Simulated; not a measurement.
# CuN3 (built on the sites of a database entry of Sb3Au): following an unstable mode

Which phase does CuN3 (built on the sites of a database entry of Sb3Au) fall into along its unstable mode, and how much energy does it gain?

Calculated with an electronic-structure code; DFT LDA, scalar-relativistic, plane waves, PAW.

The structure was built from a prototype and need not be the compound's stable phase.

### Step 1. Starting point

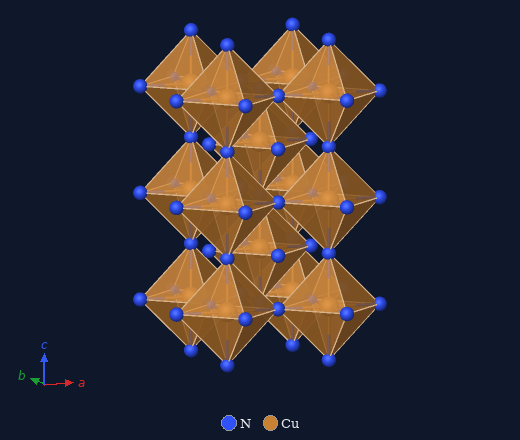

The starting structure, seen slightly off an axis (nitrogen blue, copper orange). 1×1×2 cells are drawn. This picture shows the conventional cell, with its axes. Some periodic images of atoms are drawn too.

As a file:

```cif
data_structure
_symmetry_space_group_name_H-M 'Im-3m'
_symmetry_Int_Tables_number 229
_cell_length_a 3.8980
_cell_length_b 3.8980
_cell_length_c 3.8980
_cell_angle_alpha 90.000
_cell_angle_beta 90.000
_cell_angle_gamma 90.000
_cell_volume 59.23
loop_
_atom_site_label
_atom_site_type_symbol
_atom_site_symmetry_multiplicity
_atom_site_Wyckoff_symbol
_atom_site_fract_x
_atom_site_fract_y
_atom_site_fract_z
_atom_site_occupancy
N1 N 6 b 0.50000 0.00000 0.00000 1
Cu1 Cu 2 a 0.00000 0.00000 0.00000 1
```

### Step 2. Response at finite wavevector

The cell comes from relaxations at this level that are not shown. Stability and thermal properties need the whole zone. Linear response on a 4×4×4 q mesh gives force constants as far as a supercell of that size would.

File input.yaml:

```yaml
crystal:
  lattice:
    - [-1.9490171051, 1.9490171051, 1.9490171051]
    - [1.9490171051, -1.9490171051, 1.9490171051]
    - [1.9490171051, 1.9490171051, -1.9490171051]
  atoms:
    - { symbol: "N", position: [0.0, 0.5, 0.5] }
    - { symbol: "N", position: [0.5, 0.0, 0.5] }
    - { symbol: "N", position: [0.5, 0.5, 0.0] }
    - { symbol: Cu, position: [0.0, 0.0, 0.0] }
kpoints:
  mp_grid: { grid: [16, 16, 16] }
hamiltonian:
  xc: lda
scf:
  occupations: { method: methfessel_paxton, width: 0.2 }
output:
  eigenvalues: true
phonons:
  method: dfpt
  qmesh: [4, 4, 4]
  temperatures: { t_max: 1000, t_step: 50 }
  qpath:
    path:
      - [[0.0, 0.0, 0.0], [0.5, -0.5, 0.5], [0.0, 0.0, 0.5], [0.0, 0.0, 0.0], [0.25, 0.25, 0.25], [0.5, -0.5, 0.5]]
      - [[0.25, 0.25, 0.25], [0.0, 0.0, 0.5]]
    npoints: 10
```

Command:

```
> dft run input.yaml --threads 8 --pin off --max-ram 14336MiB --backend cpu --events-out ev --progress --plain --runs-dir out
```

Numbers of over 12 decimals in the logs are rounded to 6 here.

What it wrote:

```text
Engine: dft, x86_64-unknown-linux-gnu
Pseudopotentials: kind: paw
Pseudopotential: N, paw, valence charge 5, recommended cutoff 420 eV (normal), N.paw
Pseudopotential: Cu, paw, valence charge 19, recommended cutoff 420 eV (normal), Cu.paw
Functional definition: SPW92
  exchange = slater_x
  correlation = pw_c
Crystal: 4 atoms, lattice volume = 29.615 Å³
Basis set: ecut = 420 eV, 603 PW (Γ), exchange–correlation on 48×48×48 points (8 copies of the dense FFT grid, shifted against one another)
Bands: 21, of which v1, the nominal top of the filled ones, is band 17 counted from 1 (16 counted from 0)
Symmetry: 48 space group operations
k-points: 145 of 4096
Non-local potential: N, projectors of the file, l = 0: 2, l = 1: 2, l = 2: 1
Non-local potential: Cu, projectors of the file, l = 0: 3, l = 1: 2, l = 2: 3, l = 3: 1
PAW form: soft (Blöchl's): semilocal exchange-correlation on the pseudo side does not see the compensation charge
PAW frozen core: N, regenerated for the run's functional, and the local potential with it (the file was generated under x = pbe(κ = 0.804, μ = 0.219515), c = pbe(β = 0.066725))
PAW frozen core: Cu, regenerated for the run's functional, and the local potential with it (the file was generated under x = pbe(κ = 0.804, μ = 0.219515), c = pbe(β = 0.066725))
PAW one-centre angular grid: N, 110 points (default); XC on 64 Gauss nodes
PAW one-centre angular grid: Cu, 590 points (default); XC on 64 Gauss nodes
Initial density: superposition of atomic densities (neutral atoms: chi_scale 0, normalization atom), corrected by the library's trained network
Initial wavefunctions: pseudopotential atomic-orbital guess
Functional: x = slater, c = lda
SCF iter   1: F=—  HF=-7669.380858 eV  |F-HF|=—  |Δ(HF+E_count)|=         —  Δρ=2.99e-2  dr2=1.19e-1  ethr=1.77e-3  ⟨swp⟩=4.4  Hψ=11130  notcnv=0
preconditioner: auto → Kerker (q_TF=auto, 2.792 Å⁻¹)  [metal: Δε(μ)=0.018 eV  Ē_g=9.227 eV  σ=0.200 eV  W_gap=0.08  n_scr=12 (ndim 8)  ℏωp=34.8 eV  f_vac=0.000  D(μ)=1.60/eV (n_scr^D=12)]
SCF iter   2: F=—  HF=-7669.353854 eV  |F-HF|=—  |Δ(HF+E_count)|=   2.70e-2  S|Δr|=    0.00e0  Δρ=8.20e-3  dr2=9.99e-3  ethr=3.51e-4  ⟨swp⟩=2.2  Hψ=5831  notcnv=0  defer=2
SCF iter   3: F=—  HF=-7669.351547 eV  |F-HF|=—  |Δ(HF+E_count)|=   2.31e-3  S|Δr|=    0.00e0  Δρ=4.84e-3  dr2=3.41e-3  ethr=2.94e-5  ⟨swp⟩=1.0  Hψ=3043  notcnv=0  defer=2
SCF iter   4: F=—  HF=-7669.350390 eV  |F-HF|=—  |Δ(HF+E_count)|=   1.16e-3  S|Δr|=    0.00e0  Δρ=5.92e-4  dr2=5.94e-5  ethr=1.00e-5  ⟨swp⟩=2.2  Hψ=4672  notcnv=0  defer=2
SCF iter   5: F=—  HF=-7669.350443 eV  |F-HF|=—  |Δ(HF+E_count)|=   5.31e-5  S|Δr|=    0.00e0  Δρ=2.91e-4  dr2=1.65e-5  ethr=1.75e-7  ⟨swp⟩=2.2  Hψ=4772  notcnv=0  defer=2
SCF iter   6: F=—  HF=-7669.350438 eV  |F-HF|=—  |Δ(HF+E_count)|=   4.61e-6  S|Δr|=    0.00e0  Δρ=7.24e-5  dr2=8.50e-7  ethr=4.84e-8  ⟨swp⟩=2.3  Hψ=5001  notcnv=0  defer=2
SCF iter   7: F=—  HF=-7669.350441 eV  |F-HF|=—  |Δ(HF+E_count)|=   2.39e-6  S|Δr|=    0.00e0  Δρ=1.00e-5  dr2=2.25e-8  ethr=2.50e-9  ⟨swp⟩=2.0  Hψ=5293  notcnv=0  defer=2
SCF iter   8: F=—  HF=-7669.350441 eV  |F-HF|=—  |Δ(HF+E_count)|=  2.79e-10  S|Δr|=    0.00e0  Δρ=1.87e-6  dr2=4.32e-10  ethr=6.63e-11  ⟨swp⟩=2.6  Hψ=5586  notcnv=0  defer=2
SCF iter   9: F=-7669.350441 eV  HF=-7669.350441 eV  |F-HF|=0.00e0  |Δ(HF+E_count)|=  6.00e-11  S|Δr|=    0.00e0  Δρ=2.23e-7  dr2=5.98e-12  ethr=1.00e-12  ⟨swp⟩=4.2  Hψ=15099  notcnv=0
SCF 1 converged in 9 iterations: F = -7669.350441 eV  dr2 = 5.98e-12
  greatest PAW one-centre occupation: 1.000 electrons in one spin orbital (limit 2), on the Cu atom at site 3 (counted from 0), in its partial waves of l = 0
Initial density: read from a saved state, or passed on in memory by an earlier SCF of this step, an earlier step, the calling program or the single point that the run made first
iter 1 solved again at ethr=2.48e-8 eV; its pass at ethr=3.10e-3 eV (dr2=8.42e-6 eV) is discarded
SCF iter   1: F=—  HF=-7669.350441 eV  |F-HF|=—  |Δ(HF+E_count)|=         —  Δρ=4.80e-7  dr2=4.08e-11  ethr=2.48e-8  ⟨swp⟩=3.0  Hψ=20304  notcnv=0
eigensolver tolerance schedule: the retry pair's looser diagonalisation over-reported the residual by 206281.00 of it (diagonalisation noise at an unbounded share of the residual, at the tolerance the schedule requests for it); recorded, not acted on — ethr = c·dr2/N_el stays at c = 1.0e-1
preconditioner: auto → Kerker (q_TF=auto, 2.792 Å⁻¹)  [metal: Δε(μ)=0.012 eV  Ē_g=9.229 eV  σ=0.200 eV  W_gap=0.05  n_scr=12 (ndim 8)  ℏωp=34.8 eV  f_vac=0.000  D(μ)=1.45/eV (n_scr^D=12)]
SCF iter   2: F=—  HF=-7669.350441 eV  |F-HF|=—  |Δ(HF+E_count)|=   9.66e-8  S|Δr|=    0.00e0  Δρ=2.95e-7  dr2=1.47e-11  ethr=1.00e-12  ⟨swp⟩=3.0  Hψ=7050  notcnv=0
SCF iter   3: F=-7669.350441 eV  HF=-7669.350441 eV  |F-HF|=5.46e-12  |Δ(HF+E_count)|=  5.46e-12  S|Δr|=    0.00e0  Δρ=2.11e-7  dr2=7.85e-12  ethr=1.00e-12  ⟨swp⟩=2.5  Hψ=6918  notcnv=0
SCF 2 converged in 3 iterations: F = -7669.350441 eV  dr2 = 7.85e-12
phonons: the bands overlap, so this run is a metal and interpolates without the dipole-dipole term. If the crystal is really an insulator or semiconductor, its LO-TO splitting is missing
NSCF: frozen V_eff on 145 k-points
NSCF: frozen V_eff on 621 k-points
DFPT response loops at q = (0, 0, 0) (fractional): preconditioner auto → Kerker (q_TF=auto, 2.792 Å⁻¹) (partly filled bands, converged f_vac=0.000); β = 1.00, the filter's whole step (`scf.mixing.beta` (0.50) is not read by the response loops under this deck's `scf.mixing.preconditioner`; to damp them name `kerker` or `kerker_dos`, under which they read `scf.mixing.beta`, and type it under 1.00, their step now; both keys bind the ground state too); Broyden in place of MSR1
NSCF: frozen V_eff on 4352 k-points
DFPT response loops at q = (0, 0, 0.25) (fractional): mixed as the last ones told, above
NSCF: frozen V_eff on 2196 k-points
DFPT response loops at q = (0, 0, -0.5) (fractional): mixed as the last ones told, above
NSCF: frozen V_eff on 8192 k-points
DFPT response loops at q = (0, 0.25, 0.25) (fractional): mixed as the last ones told, above
NSCF: frozen V_eff on 2096 k-points
DFPT response loops at q = (0.25, 0.25, 0.25) (fractional): mixed as the last ones told, above
NSCF: frozen V_eff on 2320 k-points
DFPT response loops at q = (0.25, 0.25, -0.25) (fractional): mixed as the last ones told, above
NSCF: frozen V_eff on 4352 k-points
DFPT response loops at q = (0.25, -0.5, -0.5) (fractional): mixed as the last ones told, above
NSCF: frozen V_eff on 1242 k-points
DFPT response loops at q = (-0.5, -0.5, -0.5) (fractional): mixed as the last ones told, above
SCF converged after 9 iterations
Stability not checked: this state was not tested for a lower state beside it, because cold or Methfessel-Paxton smearing, or corrected tetrahedra, fill the levels in a way that the test cannot read (fill_not_monotonic; see scf.lower_state_search)
Free energy (F): -7669.350441 eV
Harris-Foulkes:  -7669.350441 eV  (|F-HF|=0.00e0)
Internal energy: -7669.352374 eV  (E = F + TS)
E sigma→0 (E₀):  -7669.350924 eV
Entropy (-TS):   0.001933 eV (0.483 meV/atom)
Fermi energy:    13.532853 eV
--- Per-component energies (eV) ---
  E_band       = -361.905468
  E_kinetic    = 671.675867
  E_local      = -4945.697957  (includes V_loc(G=0)·N_el)
  E_nonlocal   = 529.215317
  E_hartree    = 2105.297302
  E_xc         = -265.432884
  E_vxc        = -340.739078  (∫ρ·V_xc dr)
  E_paw        = -1932.138036  (= ΣΔE_a)
  E_vpaw       = -486.954915  (= ΣTr[D̂ρ^β])
  E_aug_tail   = 0.000605  (compensation charges beyond the density's cutoff)
  E_ewald      = -3832.962380
  E_core_change = 0.689792  (= ΣΔE_core)
  E_smearing   = 0.001933  (= −TS)
  E_closure    = 0.000000  (closes the sum)
  Σ components = -7669.350441   (vs F -7669.350441, Δ=0.00e0)
--- Band table (eV; the first three rows and the last of 145) ---
  k-point 0: bands = [... 13 lower, 10.4793, 10.4793, 10.4793, 10.8527, 10.8527, 18.4344, 18.4344, 18.4344]
  k-point 1: bands = [... 13 lower, 9.9060, 10.1071, 10.4674, 11.1187, 11.4823, 18.3097, 18.3200, 18.4380]
  k-point 2: bands = [... 13 lower, 9.7181, 9.7990, 10.4292, 11.4045, 12.3033, 17.9456, 17.9901, 18.4475]
  k-point 144: bands = [... 13 lower, 10.6203, 10.6203, 12.2639, 12.2639, 12.2639, 18.7322, 18.7322, 18.7322]
--- Phonons (Γ-DFPT): 3 representative perturbations + reference (Σ response iterations 9) ---
  ASR residual: 7.989e-5 → 0.000e0 eV/Å²; symmetrization residual: 1.274e-6 eV/Å²
  ASR residual per site (eV/Å²): 5.57e-5 5.57e-5 5.57e-5 7.99e-5
  Γ frequencies (cm⁻¹): -1166.60 -1166.60 -1166.60 0.00 0.00 0.00 398.99 398.99 398.99 635.88 635.88 635.88
--- Phonons (arbitrary-q DFPT): 8 irreducible q on the 4×4×4 mesh ---
  q = [0.0000, 0.0000, 0.0000] (star 1, of the zone-centre solve; hermiticity 6.62e-8, symmetrization 5.05e-14): -1166.60 -1166.60 -1166.60 -0.00 0.00 0.00 398.99 398.99 398.99 635.88 635.88 635.88
  q = [0.0000, 0.0000, 0.2500] (star 12, 7 solved perturbations in 13200 linear systems a pass and spin channel, the states on 2176 of 4096 k-point pairs; hermiticity 1.34e-7, symmetrization 1.59e-13): -1100.62 -514.07 -507.66 141.39 143.90 238.16 375.75 378.46 384.35 514.14 601.71 634.20
  q = [0.0000, 0.0000, -0.5000] (star 6, 7 solved perturbations in 6732 linear systems a pass and spin channel, the states on 1098 of 4096 k-point pairs; hermiticity 1.03e-7, symmetrization 4.61e-9): -1071.47 167.79 195.83 233.81 243.47 306.16 337.23 345.14 366.31 416.29 556.87 632.29
  q = [0.0000, 0.2500, 0.2500] (star 24, 7 solved perturbations in 24832 linear systems a pass and spin channel, the states on 4096 of 4096 k-point pairs; hermiticity 7.69e-8, symmetrization 6.63e-14): -519.83 -515.15 183.33 193.53 263.55 283.33 325.06 374.42 378.12 439.10 512.09 639.51
  q = [0.2500, 0.2500, 0.2500] (star 2, 3 solved perturbations in 2226 linear systems a pass and spin channel, the states on 1048 of 4096 k-point pairs; hermiticity 1.50e-8, symmetrization 4.81e-13): 200.42 200.42 200.42 207.12 207.12 207.12 396.94 396.94 396.94 402.43 402.43 634.13
  q = [0.2500, 0.2500, -0.2500] (star 6, 7 solved perturbations in 7096 linear systems a pass and spin channel, the states on 1160 of 4096 k-point pairs; hermiticity 1.12e-7, symmetrization 8.88e-14): -1114.59 -1114.59 180.02 180.02 260.54 262.60 306.31 360.02 360.02 469.46 630.55 630.55
  q = [0.2500, -0.5000, -0.5000] (star 12, 7 solved perturbations in 13200 linear systems a pass and spin channel, the states on 2176 of 4096 k-point pairs; hermiticity 1.54e-7, symmetrization 7.66e-8): -1082.73 -519.88 -507.42 224.85 239.97 240.25 329.24 334.35 361.98 508.45 586.64 629.99
  q = [-0.5000, -0.5000, -0.5000] (star 1, 3 solved perturbations in 1319 linear systems a pass and spin channel, the states on 621 of 4096 k-point pairs; hermiticity 9.14e-8, symmetrization 9.04e-9): -1080.51 -1080.51 -1080.51 214.99 214.99 214.99 335.16 335.16 335.16 629.65 629.65 629.65
  sum rule: each row above includes the acoustic sum rule's correction from the zone centre's row sums; it moved no ω² by more than (1.04 cm⁻¹)²
  mesh force constants: q→R imaginary residual 3.06e-18; ASR residual 7.989e-5 → 0.000e0 eV/Å²; symmetrization residual 2.132e-14 eV/Å²
  interpolated dispersion: 62 rows × 12 modes
  density of states and harmonic sums: on the 24×24×24 q-mesh, interpolated from the force constants of a 4×4×4 supercell (no non-analytic term)
  largest difference from the sums on the solved wave vectors: F 4.51e-2 eV, S 6.64e-5 and C_V 2.13e-5 eV/K
  zero-point energy: 0.221642 eV/cell   skipped modes (ω ≤ 0): 863, of them read as no rigid motion or as one in doubt: 860 (2.049e0 modes/cell left out, lowest -1166.60 cm⁻¹)   left out of the sums: 1.71e-1 of the cell's modes: C_V's classical limit lies that fraction below 3 k_B per atom; for a crystal, a wire or a layer, F and S can be off by more, and a phonons.interpolated_qmesh denser along its periods is the remedy for the sampling
```

Elapsed: 12 min, on 8 threads of Intel Xeon Platinum 8259CL at 2.50GHz (Skylake/Cascade Lake), shared host; peak memory 6.7 GiB.

This step gave:

```
volume per atom                                         : 7.404 Å³
gap on the k-mesh                                       : 0 eV
sum-rule residual before enforcement                    : 7.99e-5 eV/Å²
lowest frequency on the path                            : -1167 cm⁻¹
point group                                             : m-3m
highest frequency on the path or at a solved wavevector : 645.4 cm⁻¹
highest optical mode at the zone centre (no LO-TO term) : 635.9 cm⁻¹
lowest optical zone-centre mode                         : -1167 cm⁻¹
lowest mode on the q mesh (acoustic modes at Γ apart)   : -1167 cm⁻¹
```

Frequencies (cm⁻¹) solved at each irreducible wavevector; negative means imaginary. Frequencies by wavevector, by row:

| q in reciprocal lattice units | star | mode 1 | mode 2 | mode 3 | mode 4 | mode 10 | mode 11 | mode 12 |
| --- | --- | --- | --- | --- | --- | --- | --- | --- |
| 0 0 0 | 1 | -1167 | -1167 | -1167 | 0 | 635.9 | 635.9 | 635.9 |
| 0 0 0.25 | 12 | -1101 | -514.1 | -507.7 | 141.4 | 514.1 | 601.7 | 634.2 |
| 0 0 -0.5 | 6 | -1072 | 167.8 | 195.8 | 233.8 | 416.3 | 556.9 | 632.3 |
| 0 0.25 0.25 | 24 | -519.8 | -515.1 | 183.3 | 193.5 | 439.1 | 512.1 | 639.5 |
| 0.25 0.25 0.25 | 2 | 200.4 | 200.4 | 200.4 | 207.1 | 402.4 | 402.4 | 634.1 |
| 0.25 0.25 -0.25 | 6 | -1115 | -1115 | 180 | 180 | 469.5 | 630.5 | 630.5 |
| 0.25 -0.5 -0.5 | 12 | -1083 | -519.9 | -507.4 | 224.8 | 508.4 | 586.6 | 630 |
| -0.5 -0.5 -0.5 | 1 | -1080 | -1080 | -1080 | 215 | 629.6 | 629.6 | 629.6 |

Interpolated from a 4×4×4 q mesh. Phonon branches along the path, in cm⁻¹:

| point | branch 1 | branch 2 | branch 3 | branch 4 | branch 9 | branch 10 | branch 11 | branch 12 |
| --- | --- | --- | --- | --- | --- | --- | --- | --- |
| Γ | -1167 | -1167 | -1167 | 0 | 399 | 636 | 636 | 636 |
| H | -1080 | -1080 | -1080 | 215 | 335 | 630 | 630 | 630 |
| N | -1072 | 168 | 196 | 234 | 366 | 416 | 557 | 632 |
| Γ | -1167 | -1167 | -1167 | 0 | 399 | 636 | 636 | 636 |
| P | 200 | 200 | 200 | 207 | 397 | 402 | 402 | 634 |
| H | -1080 | -1080 | -1080 | 215 | 335 | 630 | 630 | 630 |
| jump to P | 200 | 200 | 200 | 207 | 397 | 402 | 402 | 634 |
| N | -1072 | 168 | 196 | 234 | 366 | 416 | 557 | 632 |

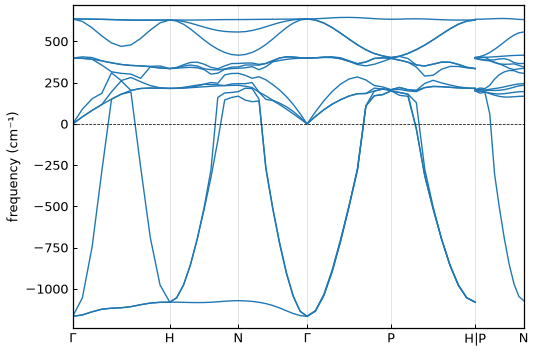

Phonon branches along the path.

Symmetry leaves 8 wavevectors to solve. The lowest mode among them, the acoustic zeros apart, lies at Γ and is imaginary, 1166.6i cm⁻¹, so the energy falls along it.

### Step 3. The mode frozen in, largest atomic shift 0 Å

The mode followed lies at Γ with frequency 1166.6i cm⁻¹ and is 3-fold degenerate, the softest among the wavevectors solved. At small amplitude the distorted cell has space group no. 119 by a symmetry search on the positions. The undistorted cell that holds it gives the zero of energy on the same k mesh.

input.yaml, the sections that differ from step 2:

```yaml
output:
  forces: true
  stress: true
  eigenvalues: true
# crystal, kpoints, hamiltonian, scf: as in step 2
# phonons: removed
```

What it wrote:

```text
[...]
Crystal: 4 atoms, lattice volume = 29.615 Å³
Basis set: ecut = 420 eV, 603 PW (Γ)
Bands: 21, of which v1, the nominal top of the filled ones, is band 17 counted from 1 (16 counted from 0)
Symmetry: 48 space group operations
[...]
k-points: 145 of 4096
[...]
--- Band table (eV; the first three rows and the last of 145) ---
  k-point 0: bands = [... 13 lower, 10.4794, 10.4794, 10.4794, 10.8527, 10.8527, 18.4345, 18.4345, 18.4345]
  k-point 1: bands = [... 13 lower, 9.9060, 10.1071, 10.4674, 11.1187, 11.4823, 18.3098, 18.3201, 18.4381]
  k-point 2: bands = [... 13 lower, 9.7181, 9.7990, 10.4293, 11.4045, 12.3033, 17.9457, 17.9901, 18.4476]
  k-point 144: bands = [... 13 lower, 10.6203, 10.6203, 12.2639, 12.2639, 12.2639, 18.7323, 18.7323, 18.7323]
[key lines of the parts left out:]
SCF converged after 7 iterations
Free energy (F): -7669.350439 eV
Fermi energy:    13.532886 eV
P = ⅓ Tr σ = -0.0091 GPa (-0.091 kbar)
```

Elapsed: 1.2 s, on 8 threads; peak memory 0.45 GiB; 6.2 s of CPU time.

This step gave:

* pressure: -0.009061 GPa
* energy from the undistorted cell: 0 meV/atom

The run ends at a pressure of -0.01 GPa.

### Step 4. The mode frozen in, largest atomic shift 0.32 Å

The atoms are moved along the unstable eigenvector, the largest shift by 0.32 Å, with the cell fixed.

Changes to input.yaml since step 3:

```diff
@@ -6,5 +6,5 @@
   atoms:
-    - { symbol: "N", position: [0.0, 0.5, 0.5] }
+    - { symbol: "N", position: [0.0820926607, 0.5, 0.5820926607] }
     - { symbol: "N", position: [0.5, 0.0, 0.5] }
-    - { symbol: "N", position: [0.5, 0.5, 0.0] }
+    - { symbol: "N", position: [0.4179073393, 0.5, -0.0820926607] }
     - { symbol: Cu, position: [0.0, 0.0, 0.0] }
@@ -20 +20,5 @@
   eigenvalues: true
+  write_density: true
+  write_potential: true
+  elf: true
+  volumetric_format: npy
```

What it wrote:

```text
[...]
Crystal: 4 atoms, lattice volume = 29.615 Å³
Basis set: ecut = 420 eV, 603 PW (Γ)
Bands: 21, of which v1, the nominal top of the filled ones, is band 17 counted from 1 (16 counted from 0)
Symmetry: 8 space group operations
[...]
k-points: 349 of 4096 (time reversal used)
[...]
--- Band table (eV; the first three rows and the last of 349) ---
  k-point 0: bands = [... 13 lower, 10.4134, 11.1530, 11.1530, 11.4597, 11.7642, 17.7752, 17.7752, 20.7289]
  k-point 1: bands = [... 13 lower, 10.1511, 10.8392, 11.1396, 11.7157, 12.0762, 17.7142, 17.7828, 20.8575]
  k-point 2: bands = [... 13 lower, 10.0705, 10.4758, 11.0986, 12.0599, 12.6430, 17.5254, 17.8085, 21.2024]
  k-point 348: bands = [... 13 lower, 10.3445, 11.0030, 11.9414, 13.2134, 13.2134, 17.9379, 17.9379, 22.0439]
[key lines of the parts left out:]
SCF converged after 8 iterations
Free energy (F): -7671.227966 eV
Fermi energy:    13.691479 eV
P = ⅓ Tr σ = 14.8302 GPa (148.302 kbar)
```

Run time: 4.5 s. Hardware: 8 threads; peak memory 0.63 GiB; 31 s of CPU time.

This step gave:

- pressure: 14.83 GPa
- energy from the undistorted cell: -469.3 meV/atom

The energy, extrapolated to zero smearing, is -469.34 meV/atom against the undistorted cell.

The run ends at a pressure of 14.83 GPa, with forces up to 1.3 eV/Å.

(Continued in part 2 of 3.)

[Logs are printed without paths, hosts, clocks, repeated set-up lines and the standing remarks that a program may print on its own settings, such as how far it seeks lower states.]

[Hosts, paths, dates, database ids (printed as entryN), source tags and the programs' standing remarks are cut or masked in the printed files.]
